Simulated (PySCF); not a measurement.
```xyz
2

La    0.0000    0.0000   -0.1647
N     0.0000    0.0000    1.6343
```

The calculation used PySCF 2.14.0, PBE0/x2c-TZVPall, spin-free X2C-1e, Gaussian nucleus, at a bond length of 1.799 Å.

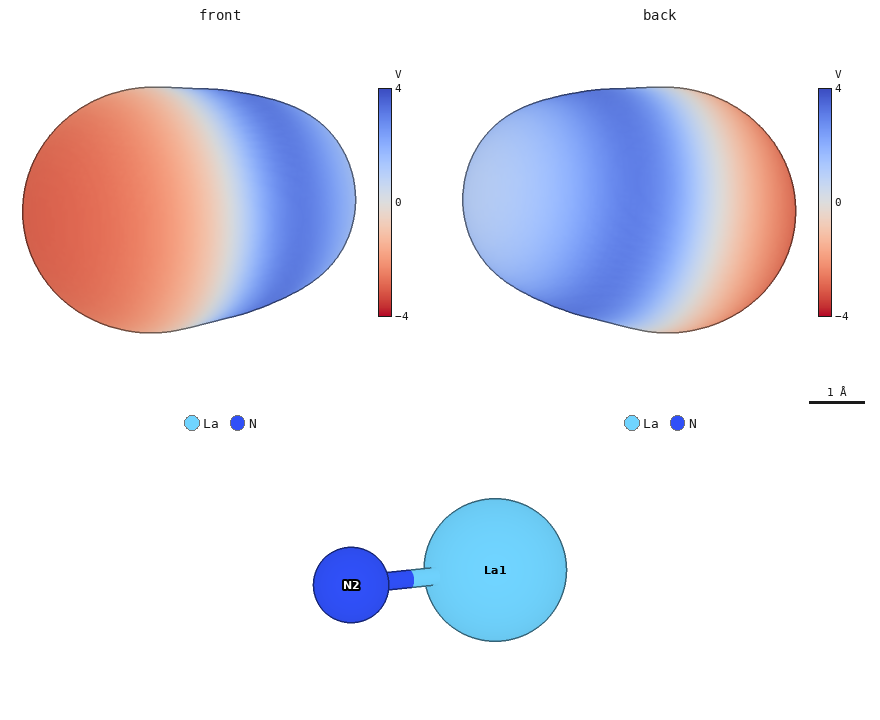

LaN. The electrostatic potential painted on the density surface at 0.001 e/bohr³, seen from the front and from behind; the colour scale runs from red (negative) to blue (positive). The bare structure is drawn below in the same view.

### Where is the surface potential most negative and most positive?

The most negative region (about −2.9 V, or −67 kcal/mol for a unit charge) lies over N2, the most positive (about +3.0 V, or +69 kcal/mol for a unit charge) over La1. N2 is a likely acceptor of a hydrogen bond.
